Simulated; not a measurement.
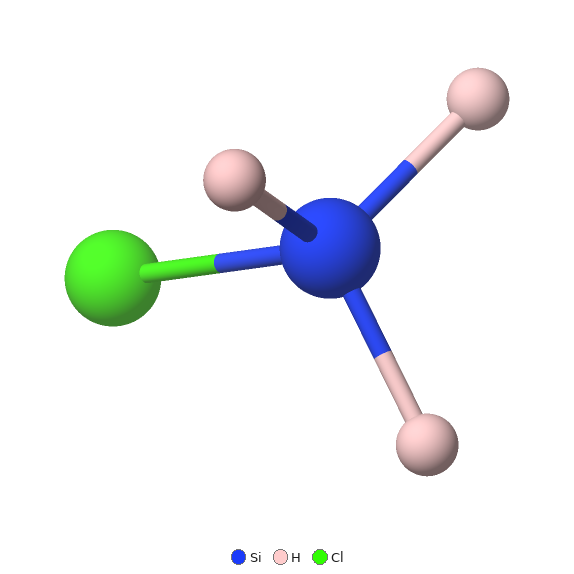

The geometry was computed by an optimisation with PBE0-D4/def2-TZVP. Properties computed with RKS PBE0-D4/def2-TZVPP.

Computed properties:

The species is ClH3Si.
- HOMO energy (Kohn–Sham orbital): −9.03 eV
- LUMO energy (Kohn–Sham orbital): −0.09 eV
- HOMO–LUMO gap: 8.94 eV

Time and hardware: the PBE0-D4/def2-TZVPP run behind this (5 atoms in its input) took 0.9 s of wall time on 2 threads of Arm Neoverse V2. The host was shared with other jobs. The program was a development build.
